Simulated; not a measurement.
# Breaking a chain at one bond: linear Ni chain

Runs of a linear Ni chain, by PBE; each point is a run of its own. The vertical scale is logarithmic.

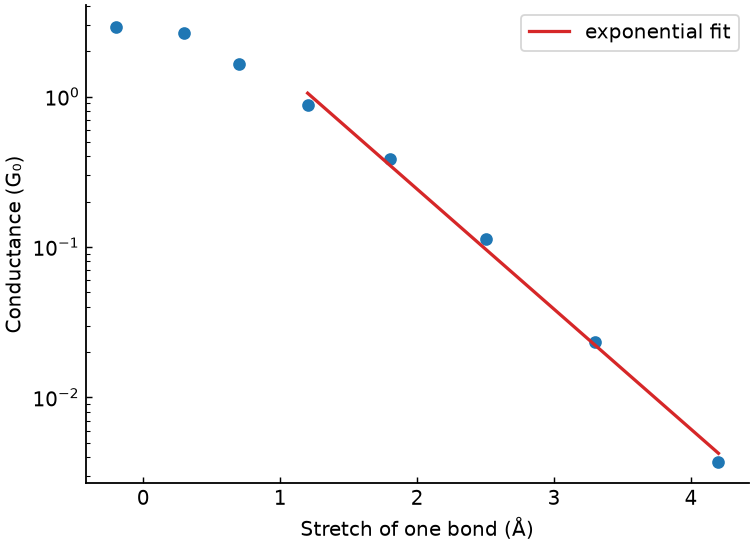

With the bond near its usual length the chain conducts 2.89 G₀; stretched by 4.2 Å it has 0.0037 G₀ left. Beyond 0.9 Å of stretch the conductance falls by a factor e for every 0.54 Å, which is a decay of β = 1.84 per Å.

Values given without a source come from calculations.

Measured cost of this study's runs, whether or not they are used above (SCF, transmission and DOS, PBE, spin-polarised, Ni, 13 atoms, cutoff 420 eV), all on 4 threads of Arm Neoverse N1, shared host:

| k-mesh | runs | wall time |
| --- | --- | --- |
| 1×1×5 | 4 | 6.4 to 7.6 min each |
| 1×1×4 | 4 | 18 to 29 min each |
